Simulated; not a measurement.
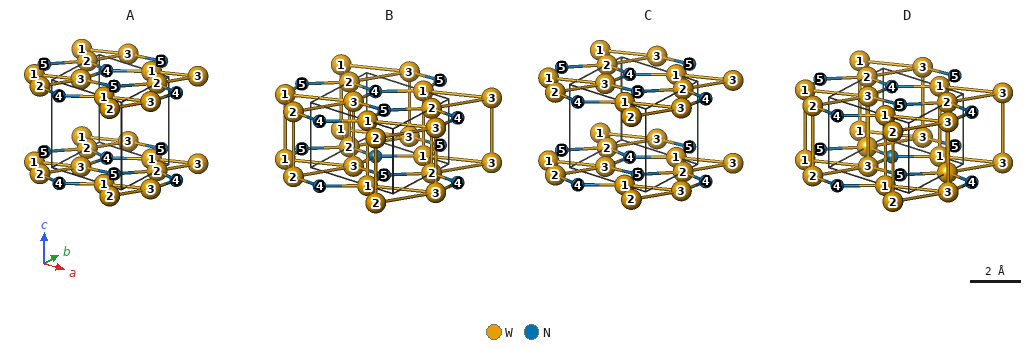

4 geometries from one relaxation of crystalline W3N2 (a generated structure, set up in P-62m) (coarse preliminary run), in shuffled order. Style: ball-and-stick. Shown: the cell of the calculation, slightly off an axis.

These are results of an electronic-structure code, DFT PBE, scalar-relativistic, plane waves, PAW, not measurements. (plane-wave cutoff 420 eV; k-point mesh 6 × 6 × 6; occupations gaussian; smearing width 0.1 eV; no spin polarisation; cell and atoms relaxed; force threshold 0.04 eV/Å; at most 70 steps)

### Order the frames from highest to lowest energy.

A, C, D, B. They are steps 0, 2, 5, 14, at +2901 meV per atom, +694 meV per atom, +130 meV per atom relative to the last. The largest moves relative to the cell, 0.34 Å, are those of W1, W2 and W3. W1 goes along −a. N stays in place. The volume changes by +3.2 %, with a = b 4.733 → 5.583 Å (+18.0 %), c 3.613 → 2.679 Å (−25.8 %). Some distances before and after: W1–W2 2.036 → 2.992 Å, W1–W1 3.613 → 2.679 Å, W1–W2 (another image) 3.139 → 3.345 Å, W1–N4 1.812 → 1.931 Å. Among the angles between lasting bonds that change: N4–W2–N5 97.9° → 113.1°, W1–W2–N5 101.1° → 93.4°, W1–W2–N4 161.1° → 153.4°. The space group stays P-62m (No. 189). The energy falls by 2901 meV per atom in 11 accepted moves (14 points after the start). The largest force component goes from 16 to 0.017 eV/Å. Pressure: 105.04 GPa at the start and 0.19 GPa at the end. The line search rejected the trial step at point 8 of the run, counted from 0. The SCF was repeated twice at an unchanged geometry on a basis and grid sized afresh for the cell, which shifted the energy by 33.6 meV per atom at most.

Time and hardware: the PBE cell relaxation behind this (5 atoms in its input) took 2.8 min of wall time on one thread of Intel Xeon at 2.5 GHz (Skylake/Cascade Lake), with a peak memory of 0.37 GiB. Command: `dft run input.yaml --threads 1 --pin off --max-ram 2560MiB --backend cpu --events-out ev --progress --plain --runs-dir out`. The host was shared, and the program was a development build.
